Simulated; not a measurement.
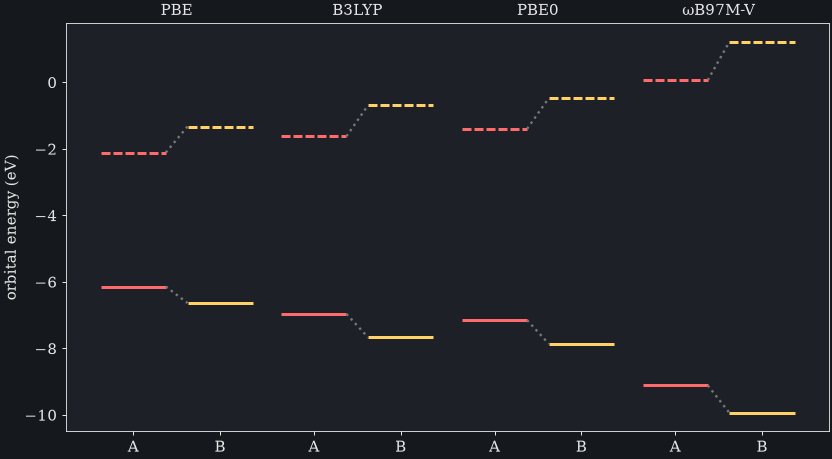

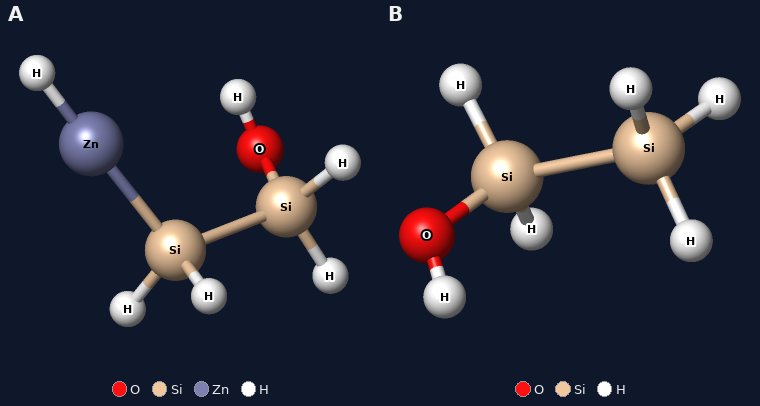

One change: A, ZnSi₂H₆O (SMILES O[SiH2][SiH2][ZnH]), becomes B, Si₂H₆O (SMILES O[SiH2][SiH3]). ZnH on Si is replaced by H. HOMO (solid) and LUMO (dashed) computed in def2-TZVPP at PBE0-D4/def2-TZVP geometries, both minima by their frequencies, gas phase. Empty levels above zero depend strongly on the basis.

What does the change do to HOMO and LUMO?

Answer. PBE: the HOMO falls by 0.49 eV, the LUMO rises by 0.78 eV, and the separation goes from 4.03 to 5.30 eV. B3LYP: the HOMO falls by 0.71 eV, the LUMO rises by 0.93 eV, and the separation goes from 5.34 to 6.98 eV. PBE0: the HOMO falls by 0.71 eV, the LUMO rises by 0.92 eV, and the separation goes from 5.75 to 7.39 eV. ωB97M-V: the HOMO falls by 0.83 eV, the LUMO rises by 1.16 eV, and the separation goes from 9.18 to 11.16 eV.

Do the functionals agree on the effect?

Answer. They agree on the direction for both levels; the HOMO shift lies between −0.83 and −0.49 eV and the LUMO shift between 0.78 and 1.16 eV, while the separations themselves differ by up to 5.9 eV between functionals.

Known limits of this run: one conformer of each flexible molecule.
